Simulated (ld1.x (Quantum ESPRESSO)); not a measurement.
# An RRKJ potential for Te, from input to tests, part 2 of 2

Do these settings give a usable potential? It is generated, then checked for transferability, scattering, ghosts and hardness.

ld1.x (Quantum ESPRESSO) 7.5; PBE, scalar-relativistic. Earlier steps stand in the parts before.

### 3 Transferability test

Te.test.in

```
 &input
   title='Te', zed=52., rel=1, dft='PBE', iswitch=2,
   config='[Kr] 4d10 5s2 5p4'
 /
 &test
   file_pseudo='Te.UPF', nconf=8,
   configts(1)='4s2 4p6 4d10 5s2 5p4',
   configts(2)='4s2 4p6 4d10 5s2 5p3',
   configts(3)='4s2 4p6 4d10 5s2 5p2',
   configts(4)='4s2 4p6 4d10 5s2 5p1',
   configts(5)='4s2 4p6 4d10 5s2 5p4.3',
   configts(6)='4s2 4p6 4d10 5s1 5p4',
   configts(7)='4s2 4p6 4d10 5s1 5p5',
   configts(8)='4s1 4p6 4d10 5s2 5p4'
 /
```

The run is started by

```bash
$ ld1.x < Te.test.in > Te.test.out
```

Te.test.out, the pseudopotential blocks:

```text
     ---------------------- Testing the pseudopotential ----------------------

     Te
     scalar relativistic calculation

     atomic number is 52.00   valence charge is 24.00
     dft =PBE   lsd =0 sic =0 latt =0  beta=0.20 tr2=1.0E-14
     mesh =1245 r(mesh) =  99.36066 xmin = -7.00 dx = 0.01250

     n l     nl             e AE (Ry)        e PS (Ry)    De AE-PS (Ry)
     1 0     4S   1( 2.00)      -12.08227      -12.08228        0.00002
     2 1     4P   1( 6.00)       -8.40892       -8.40893        0.00001
     3 2     4D   1(10.00)       -3.06146       -3.06150        0.00004
     2 0     5S   1( 2.00)       -1.11044       -1.28724        0.17681  !
     3 1     5P   1( 4.00)       -0.43754       -0.47865        0.04111  !

     eps = 4.9E-16  iter = 16

     Etot =  -13588.969734 Ry,   -6794.484867 Ha, -184887.352059 eV
     Etotps =  -556.159465 Ry,    -278.079732 Ha,   -7566.935006 eV

     Ekin =     195.757957 Ry,      97.878978 Ha,    2663.422689 eV
     Encl =   -1110.813638 Ry,    -555.406819 Ha,  -15113.389478 eV
     Ehrt =     445.220148 Ry,     222.610074 Ha,    6057.528708 eV
     Ecxc =     -58.762117 Ry,     -29.381058 Ha,    -799.499330 eV
     (Ecc =     -11.926893 Ry,      -5.963446 Ha,    -162.273643 eV)
     Epseu=     -27.561815 Ry,     -13.780907 Ha,    -374.997595 eV

     ---------------------- End of pseudopotential test ----------------------

     ---------------------- Testing the pseudopotential ----------------------

     Te
     scalar relativistic calculation

     atomic number is 52.00   valence charge is 24.00
     dft =PBE   lsd =0 sic =0 latt =0  beta=0.20 tr2=1.0E-14
     mesh =1245 r(mesh) =  99.36066 xmin = -7.00 dx = 0.01250

     n l     nl             e AE (Ry)        e PS (Ry)    De AE-PS (Ry)
     1 0     4S   1( 2.00)      -12.74770      -12.78794        0.04024  !
     2 1     4P   1( 6.00)       -9.07404       -9.11397        0.03993  !
     3 2     4D   1(10.00)       -3.72467       -3.76381        0.03914  !
     2 0     5S   1( 2.00)       -1.72300       -1.94600        0.22300  !
     3 1     5P   1( 3.00)       -1.00564       -1.08877        0.08313  !

     eps = 2.8E-15  iter = 20

     Etot =  -13588.254684 Ry,   -6794.127342 Ha, -184877.623306 eV
     Etotps =  -555.382503 Ry,    -277.691251 Ha,   -7556.363901 eV
     dEtot_ae =       0.715050 Ry
     dEtot_ps =       0.776962 Ry,   Delta E=      -0.061912 Ry

     Ekin =     195.134998 Ry,      97.567499 Ha,    2654.946897 eV
     Encl =   -1093.938385 Ry,    -546.969193 Ha,  -14883.789962 eV
     Ehrt =     429.003240 Ry,     214.501620 Ha,    5836.886426 eV
     Ecxc =     -58.056480 Ry,     -29.028240 Ha,    -789.898649 eV
     (Ecc =     -11.926893 Ry,      -5.963446 Ha,    -162.273643 eV)
     Epseu=     -27.525875 Ry,     -13.762938 Ha,    -374.508613 eV

     ---------------------- End of pseudopotential test ----------------------

     ---------------------- Testing the pseudopotential ----------------------

     Te
     scalar relativistic calculation

     atomic number is 52.00   valence charge is 24.00
     dft =PBE   lsd =0 sic =0 latt =0  beta=0.20 tr2=1.0E-14
     mesh =1245 r(mesh) =  99.36066 xmin = -7.00 dx = 0.01250

     n l     nl             e AE (Ry)        e PS (Ry)    De AE-PS (Ry)
     1 0     4S   1( 2.00)      -13.51021      -13.59089        0.08068  !
     2 1     4P   1( 6.00)       -9.83581       -9.91554        0.07973  !
     3 2     4D   1(10.00)       -4.48250       -4.56034        0.07784  !
     2 0     5S   1( 2.00)       -2.40445       -2.67948        0.27503  !
     3 1     5P   1( 2.00)       -1.63930       -1.76955        0.13025  !

     eps = 2.2E-15  iter = 16

     Etot =  -13586.937253 Ry,   -6793.468626 Ha, -184859.698745 eV
     Etotps =  -553.958499 Ry,    -276.979250 Ha,   -7536.989342 eV
     dEtot_ae =       2.032481 Ry
     dEtot_ps =       2.200966 Ry,   Delta E=      -0.168485 Ry

     Ekin =     194.153017 Ry,      97.076509 Ha,    2641.586375 eV
     Encl =   -1074.738450 Ry,    -537.369225 Ha,  -14622.561535 eV
     Ehrt =     411.341530 Ry,     205.670765 Ha,    5596.586628 eV
     Ecxc =     -57.236834 Ry,     -28.618417 Ha,    -778.746803 eV
     (Ecc =     -11.926893 Ry,      -5.963446 Ha,    -162.273643 eV)
     Epseu=     -27.477763 Ry,     -13.738881 Ha,    -373.854008 eV

     ---------------------- End of pseudopotential test ----------------------

     ---------------------- Testing the pseudopotential ----------------------

     Te
     scalar relativistic calculation

     atomic number is 52.00   valence charge is 24.00
     dft =PBE   lsd =0 sic =0 latt =0  beta=0.20 tr2=1.0E-14
     mesh =1245 r(mesh) =  99.36066 xmin = -7.00 dx = 0.01250

     n l     nl             e AE (Ry)        e PS (Ry)    De AE-PS (Ry)
     1 0     4S   1( 2.00)      -14.35215      -14.47400        0.12186  !
     2 1     4P   1( 6.00)      -10.67646      -10.79632        0.11986  !
     3 2     4D   1(10.00)       -5.31680       -5.43352        0.11672  !
     2 0     5S   1( 2.00)       -3.13782       -3.47190        0.33409  !
     3 1     5P   1( 1.00)       -2.32305       -2.50678        0.18373  !

     eps = 5.4E-15  iter = 16

     Etot =  -13584.960316 Ry,   -6792.480158 Ha, -184832.801151 eV
     Etotps =  -551.824621 Ry,    -275.912310 Ha,   -7507.956451 eV
     dEtot_ae =       4.009418 Ry
     dEtot_ps =       4.334844 Ry,   Delta E=      -0.325426 Ry

     Ekin =     192.803118 Ry,      96.401559 Ha,    2623.220056 eV
     Encl =   -1053.625094 Ry,    -526.812547 Ha,  -14335.299694 eV
     Ehrt =     392.749027 Ry,     196.374513 Ha,    5343.622733 eV
     Ecxc =     -56.335013 Ry,     -28.167507 Ha,    -766.476902 eV
     (Ecc =     -11.926893 Ry,      -5.963446 Ha,    -162.273643 eV)
     Epseu=     -27.416659 Ry,     -13.708329 Ha,    -373.022643 eV

     ---------------------- End of pseudopotential test ----------------------

     ---------------------- Testing the pseudopotential ----------------------

     Te
     scalar relativistic calculation

     atomic number is 52.00   valence charge is 24.00
     dft =PBE   lsd =0 sic =0 latt =0  beta=0.20 tr2=1.0E-14
     mesh =1245 r(mesh) =  99.36066 xmin = -7.00 dx = 0.01250

     n l     nl             e AE (Ry)        e PS (Ry)    De AE-PS (Ry)
     1 0     4S   1( 2.00)      -11.90613      -11.89410       -0.01204  !
     2 1     4P   1( 6.00)       -8.23281       -8.22080       -0.01200  !
     3 2     4D   1(10.00)       -2.88558       -2.87379       -0.01179  !
     2 0     5S   1( 2.00)       -0.94445       -1.10845        0.16400  !
     3 1     5P   1( 4.30)       -0.28375       -0.31313        0.02938  !

     eps = 9.9E-15  iter = 19

     Etot =  -13589.077671 Ry,   -6794.538835 Ha, -184888.820609 eV
     Etotps =  -556.277998 Ry,    -278.138999 Ha,   -7568.547729 eV
     dEtot_ae =      -0.107936 Ry
     dEtot_ps =      -0.118533 Ry,   Delta E=       0.010596 Ry

     Ekin =     195.875306 Ry,      97.937653 Ha,    2665.019300 eV
     Encl =   -1115.314381 Ry,    -557.657191 Ha,  -15174.625207 eV
     Ehrt =     449.675130 Ry,     224.837565 Ha,    6118.141828 eV
     Ecxc =     -58.944062 Ry,     -29.472031 Ha,    -801.974823 eV
     (Ecc =     -11.926893 Ry,      -5.963446 Ha,    -162.273643 eV)
     Epseu=     -27.569990 Ry,     -13.784995 Ha,    -375.108828 eV

     ---------------------- End of pseudopotential test ----------------------

     ---------------------- Testing the pseudopotential ----------------------

     Te
     scalar relativistic calculation

     atomic number is 52.00   valence charge is 24.00
     dft =PBE   lsd =0 sic =0 latt =0  beta=0.20 tr2=1.0E-14
     mesh =1245 r(mesh) =  99.36066 xmin = -7.00 dx = 0.01250

     n l     nl             e AE (Ry)        e PS (Ry)    De AE-PS (Ry)
     1 0     4S   1( 2.00)      -12.85321      -12.92332        0.07011  !
     2 1     4P   1( 6.00)       -9.17871       -9.24441        0.06570  !
     3 2     4D   1(10.00)       -3.82493       -3.88545        0.06052  !
     2 0     5S   1( 1.00)       -1.78038       -2.01810        0.23772  !
     3 1     5P   1( 4.00)       -1.05093       -1.13872        0.08779  !

     eps = 6.4E-15  iter = 16

     Etot =  -13587.531278 Ry,   -6793.765639 Ha, -184867.780870 eV
     Etotps =  -554.514156 Ry,    -277.257078 Ha,   -7544.549432 eV
     dEtot_ae =       1.438456 Ry
     dEtot_ps =       1.645309 Ry,   Delta E=      -0.206854 Ry

     Ekin =     196.077231 Ry,      98.038615 Ha,    2667.766628 eV
     Encl =   -1091.090512 Ry,    -545.545256 Ha,  -14845.042682 eV
     Ehrt =     426.412827 Ry,     213.206414 Ha,    5801.642074 eV
     Ecxc =     -57.902853 Ry,     -28.951427 Ha,    -787.808456 eV
     (Ecc =     -11.926893 Ry,      -5.963446 Ha,    -162.273643 eV)
     Epseu=     -28.010848 Ry,     -14.005424 Ha,    -381.106997 eV

     ---------------------- End of pseudopotential test ----------------------

     ---------------------- Testing the pseudopotential ----------------------

     Te
     scalar relativistic calculation

     atomic number is 52.00   valence charge is 24.00
     dft =PBE   lsd =0 sic =0 latt =0  beta=0.20 tr2=1.0E-14
     mesh =1245 r(mesh) =  99.36066 xmin = -7.00 dx = 0.01250

     n l     nl             e AE (Ry)        e PS (Ry)    De AE-PS (Ry)
     1 0     4S   1( 2.00)      -12.18612      -12.21392        0.02780  !
     2 1     4P   1( 6.00)       -8.51198       -8.53588        0.02390  !
     3 2     4D   1(10.00)       -3.16026       -3.17998        0.01972  !
     2 0     5S   1( 1.00)       -1.16552       -1.35601        0.19049  !
     3 1     5P   1( 5.00)       -0.47804       -0.52296        0.04492  !

     eps = 3.9E-15  iter = 16

     Etot =  -13588.289507 Ry,   -6794.144754 Ha, -184878.097105 eV
     Etotps =  -555.338560 Ry,    -277.669280 Ha,   -7555.766020 eV
     dEtot_ae =       0.680227 Ry
     dEtot_ps =       0.820905 Ry,   Delta E=      -0.140679 Ry

     Ekin =     196.664743 Ry,      98.332372 Ha,    2675.760143 eV
     Encl =   -1108.037942 Ry,    -554.018971 Ha,  -15075.624208 eV
     Ehrt =     442.674045 Ry,     221.337023 Ha,    6022.887211 eV
     Ecxc =     -58.616225 Ry,     -29.308113 Ha,    -797.514373 eV
     (Ecc =     -11.926893 Ry,      -5.963446 Ha,    -162.273643 eV)
     Epseu=     -28.023180 Ry,     -14.011590 Ha,    -381.274793 eV

     ---------------------- End of pseudopotential test ----------------------

     ---------------------- Testing the pseudopotential ----------------------

     Te
     scalar relativistic calculation

     atomic number is 52.00   valence charge is 24.00
     dft =PBE   lsd =0 sic =0 latt =0  beta=0.20 tr2=1.0E-14
     mesh =1245 r(mesh) =  99.36066 xmin = -7.00 dx = 0.01250

     n l     nl             e AE (Ry)        e PS (Ry)    De AE-PS (Ry)
     1 0     4S   1( 1.00)      -13.43764      -13.42251       -0.01513  !
     2 1     4P   1( 6.00)       -9.72805       -9.70773       -0.02032  !
     3 2     4D   1(10.00)       -4.29451       -4.27798       -0.01653  !
     2 0     5S   1( 2.00)       -1.89346       -2.13934        0.24588  !
     3 1     5P   1( 4.00)       -1.11691       -1.19664        0.07973  !

     eps = 1.8E-15  iter = 17

     Etot =  -13576.228146 Ry,   -6788.114073 Ha, -184713.993920 eV
     Etotps =  -543.418632 Ry,    -271.709316 Ha,   -7393.587144 eV
     dEtot_ae =      12.741588 Ry
     dEtot_ps =      12.740833 Ry,   Delta E=       0.000755 Ry

     Ekin =     202.221576 Ry,     101.110788 Ha,    2751.364709 eV
     Encl =   -1076.838635 Ry,    -538.419317 Ha,  -14651.136007 eV
     Ehrt =     418.248556 Ry,     209.124278 Ha,    5690.561505 eV
     Ecxc =     -57.089737 Ry,     -28.544869 Ha,    -776.745444 eV
     (Ecc =     -11.926893 Ry,      -5.963446 Ha,    -162.273643 eV)
     Epseu=     -29.960393 Ry,     -14.980196 Ha,    -407.631906 eV

     ---------------------- End of pseudopotential test ----------------------
```

Energies count from the reference configuration 4s2 4p6 4d10 5s2 5p4; the error is all-electron less pseudo.

| valence configuration | charge | ΔE all-electron (eV) | error AE − PS (meV) |
| --- | --- | --- | --- |
| 4s2 4p6 4d10 5s2 5p3 | +1 | 9.729 | -842 |
| 4s2 4p6 4d10 5s2 5p2 | +2 | 27.653 | -2292 |
| 4s2 4p6 4d10 5s2 5p1 | +3 | 54.551 | -4428 |
| 4s2 4p6 4d10 5s2 5p4.3 | -0.3 | -1.469 | +144 |
| 4s2 4p6 4d10 5s1 5p4 | +1 | 19.571 | -2814 |
| 4s2 4p6 4d10 5s1 5p5 | 0 | 9.255 | -1914 |
| 4s1 4p6 4d10 5s2 5p4 | +1 | 173.358 | +10 |

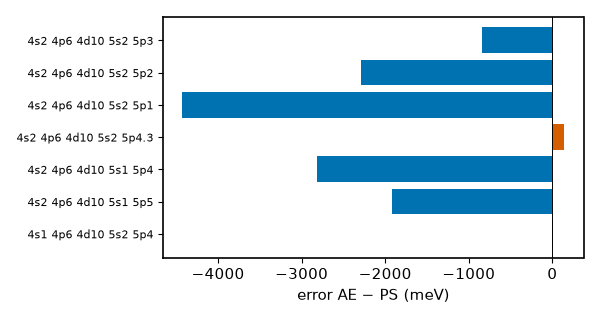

Error of the potential in each test configuration.

### 4 Logarithmic derivatives

Taken from the files of the generation run. The phase is arctan(r·u′/u) with u = r·R, unwrapped, with energies in Ry. A pole is an energy at which the radial function vanishes at the test radius. The pseudo phase is shifted by a multiple of π to meet the all-electron one at the reference energy. Levels narrower than the energy grid can be missing from the poles. The last column is the largest difference on the grid between −1 and +1 Ry.

| channel | radius (bohr) | reference (Ry) | poles AE | poles PS | window around the reference with phases within 0.05 rad (Ry) | largest difference near zero (rad) |
| --- | --- | --- | --- | --- | --- | --- |
| s | 1.20 | -12.08 | -9.85 | -9.91 | below -2.7 | 0.194 |
| p | 1.20 | -8.41 | -5.42 | -5.52 | below 1.5 | 0.041 |
| d | 1.20 | -3.06 | 1.26 | 1.04 | the whole range | 0.010 |

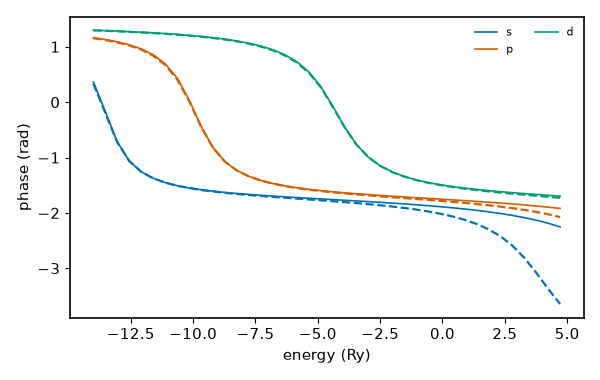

Phases by channel: all-electron solid, pseudo dashed.

### 5 Plane-wave convergence, by spherical Bessel functions

This step uses the generator's waves and projectors in a separate script. Basis: spherical Bessel functions vanishing at 20 bohr, q² up to the cutoff; potential fixed at the reference.

All-electron valence levels (Ry): 4p -8.4089, 5p -0.4375, 4d -3.0615, 4s -12.0823, 5s -1.1104. The lowest levels of each channel (Ry) by cutoff; the last column sums, over occupied levels, occupation times the distance from the level at 400 Ry. A positive value at high cutoff is not a bound level.

| cutoff (Ry) | p #1 | p #2 | d #1 | s #1 | s #2 | f #1 | Σ f·Δε (mRy) |
| --- | --- | --- | --- | --- | --- | --- | --- |
| 8 | -3.8116 | -0.0827 | -0.1299 | -10.5076 | -0.7552 | 0.1128 | 62698.6 |
| 15 | -6.5130 | -0.2338 | -0.6780 | -11.4732 | -1.0962 | 0.1128 | 37792.1 |
| 25 | -7.9529 | -0.3767 | -1.6048 | -11.5364 | -1.2302 | 0.1128 | 18918.8 |
| 40 | -8.3030 | -0.4572 | -2.5451 | -11.8397 | -1.2406 | 0.1128 | 6465.5 |
| 55 | -8.3128 | -0.4678 | -2.8907 | -12.0225 | -1.2658 | 0.1128 | 2491.9 |
| 90 | -8.3917 | -0.4728 | -3.0461 | -12.0567 | -1.2847 | 0.1128 | 339.1 |
| 120 | -8.4082 | -0.4778 | -3.0490 | -12.0736 | -1.2851 | 0.1128 | 156.1 |
| 180 | -8.4088 | -0.4786 | -3.0571 | -12.0814 | -1.2871 | 0.1128 | 48.4 |
| 230 | -8.4089 | -0.4786 | -3.0610 | -12.0821 | -1.2872 | 0.1128 | 7.3 |
| 260 | -8.4090 | -0.4787 | -3.0614 | -12.0822 | -1.2872 | 0.1128 | 2.4 |
| 400 | -8.4090 | -0.4787 | -3.0616 | -12.0823 | -1.2872 | 0.1128 | 0.0 |

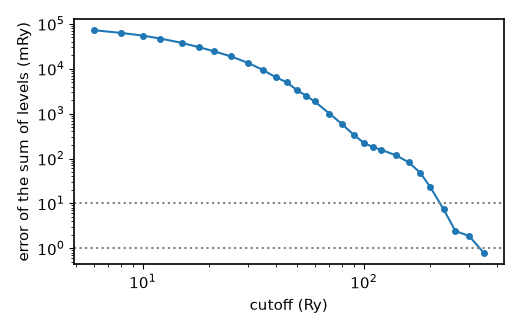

Occupation-weighted error of the valence levels against the cutoff; the dotted lines mark 10 and 1 mRy.

The sum stays within 10 mRy from 230 Ry and within 1 mRy only somewhere over 300 Ry. The sum leaves out empty levels, which can need more. Ghost test: no level below the all-electron spectrum of its channel (p, d, s, f tested).

### 6 Summary of results

This closing draws on all 2 parts.

```
                                                quantity                                value
               cutoffs for 10 and 1 mRy, occupied levels               230 Ry and over 300 Ry
                                            bound ghosts                           none found
                       largest miss of a reference level                        2406 meV (5s)
                            largest test error (AE − PS)  -4428 meV, for 4s2 4p6 4d10 5s2 5p1
largest phase difference near zero energy, channels read                            0.194 rad
```

**Reading.** Already in the reference configuration the 5s level is off by 2406 meV; it has no partial wave or projector of its own. By total energies transferability is poor: the largest error is 4428 meV on 54.6 eV, for 4s2 4p6 4d10 5s2 5p1. That test lies far up in energy; among those under 40 eV, nearer to bonding, the largest error is 2814 meV. By its cutoff, 230 Ry for the looser tolerance, it is very hard. The tighter tolerance needs over 300 Ry, and converged work needs a cutoff nearer that. The slowest occupied level is 4d: taken alone it needs 230 Ry to come within 1 mRy, against 160 Ry for 5s. No bound ghost shows below the valence levels. Of the channels read, s scatters worst near zero energy, by up to 0.19 rad. All of this concerns the isolated atom, not yet a solid.

The calculation behind this needed 1.6 s (wall time) on one thread (processor not recorded).
